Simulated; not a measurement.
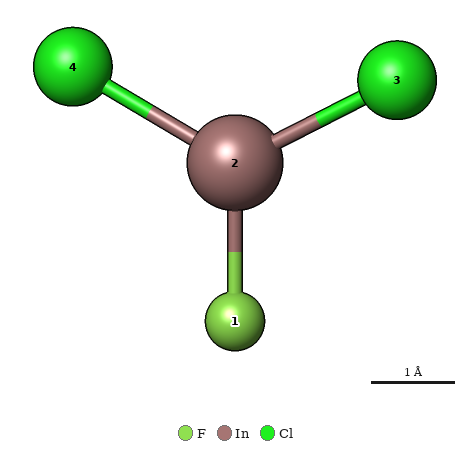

**Figure 1.** The structure (ball-and-stick view, seen at a tilt; atoms are numbered from 1 in the order of the input). Sticks mark near contacts. Bond lengths as drawn: Cl–In 2.32 Å and F–In 1.94 Å.

**Run report: InCl$_{2}$F, single-point calculation**

InCl$_{2}$F, computed with SVWN5/def2-SVP, RKS, core potentials def2-SVP.

The geometry was optimised with r2SCAN/def2-SVP.

**The input**
```yaml
basis:
  gaussian: {orbitals: def2-SVP}
crystal:
  periodic: [false, false, false]
  atoms:
    - {symbol: F, position_ang: [0.234435, 1.008516, 1.706374]}
    - {symbol: In, position_ang: [0.020738, 0.016782, 0.048202]}
    - {symbol: Cl, position_ang: [1.209487, -1.958134, -0.209693]}
    - {symbol: Cl, position_ang: [-1.409160, 0.872535, -1.565183]}
hamiltonian: {xc: {name: SVWN5}}
```

Run on 1 thread of Arm Neoverse V2, 24 GiB of memory available, shared host.

Command:
```bash
dft run run.yaml --threads 1 --pin off --max-ram 3480MiB --events-out events.jsonl --progress --plain --runs-dir runs
```

**Output**
```
Functional definition: SVWN5
  name "SVWN5"
  exchange = slater_x
  correlation = vwn5_c
854 factors; their error is unknown
mean field evaluation 1: about -32819.2134 eV, gradient 4.3e1 eV
mean field evaluation 2: about -32748.2033 eV, gradient 1.9e2 eV
mean field evaluation 4: about -32822.0966 eV, gradient 1.7e1 eV
mean field evaluation 8: about -32822.7149 eV, gradient 1.0e-1 eV
mean field evaluation 16: about -32822.7149 eV, gradient 2.1e-5 eV
mean field -32822.71490043 eV, -1206.2125245555 hartree, gradient 2.1e-5 eV, S^2 0.000000; 0 other end points of the search recorded, 0 dependent functions left out
reference -32822.71494385 eV, -1206.2125261513 hartree; 32, 32 occupied and 44, 44 virtual orbitals, 854 factors
Total energy: -32822.71494385 eV, -1206.2125261513 hartree
```

**Key numbers**

| quantity | value |
| --- | --- |
| outcome | converged |
| total energy | −1206.212526 hartree |
| basis functions | 76 |
| SCF solution under orbital rotations | stable |
| wall time | 0.87 s |
| peak memory | 0.1 GiB |
